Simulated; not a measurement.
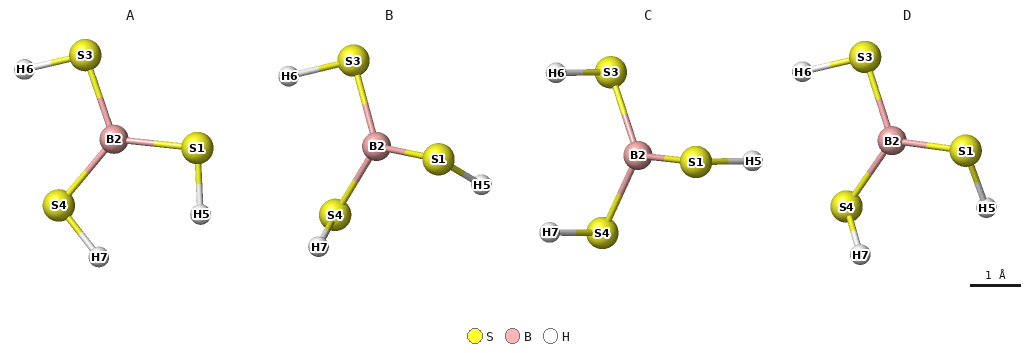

4 geometries from one relaxation of BH$_{3}$S$_{3}$, in shuffled order. Style: ball-and-stick. Shown at a tilt.

The run was meant to prepare an end point of a later path (torsion) calculation, from a guessed geometry; whether the relaxed structure still is that end point isn't judged here.

All numbers below come from RKS PBE0-D4/def2-SVP. Set-up: no spin polarisation; force threshold 0.015 eV/Å; at most 40 steps.

### Order the frames from highest to lowest energy.

C, B, D, A. They are steps 0, 5, 8, 20, at +48.3 kcal/mol, +21.8 kcal/mol, +2.51 kcal/mol relative to the last. H7 moves most after the best rigid fit: 1.46 Å. By element the largest moves are H 1.46 Å, S 0.94 Å, B 0.39 Å. Among the contacts that change: B2–S4 1.920 → 1.808 Å, S4–H7 1.445 → 1.350 Å, S3–H6 1.444 → 1.351 Å, S1–H5 1.433 → 1.349 Å. Among the angles between lasting bonds that change: B2–S4–H7 88.8° → 98.8°, S1–B2–S4 120.9° → 126.4°, B2–S3–H6 91.4° → 96.9°. Among other motions, groups turn about S1–B2 by about 90°, B2–S4 by about 90°, B2–S3 by about 90°. The energy falls by 48.3 kcal/mol in 19 accepted moves (20 points after the start). Largest force component: 1.8 eV/Å at the start, 0.0052 eV/Å at the end. The line search rejected the trial step at point 12 of the run, counted from 0.

Cost: the PBE0-D4/def2-SVP relaxation behind this (7 atoms in its input) took 87 s on one thread (processor not recorded). Launch command: `dft run input.yaml --threads 1 --pin off --max-ram 2048MiB --backend cpu --events-out ev --progress --plain --runs-dir out`. The program was a development build.
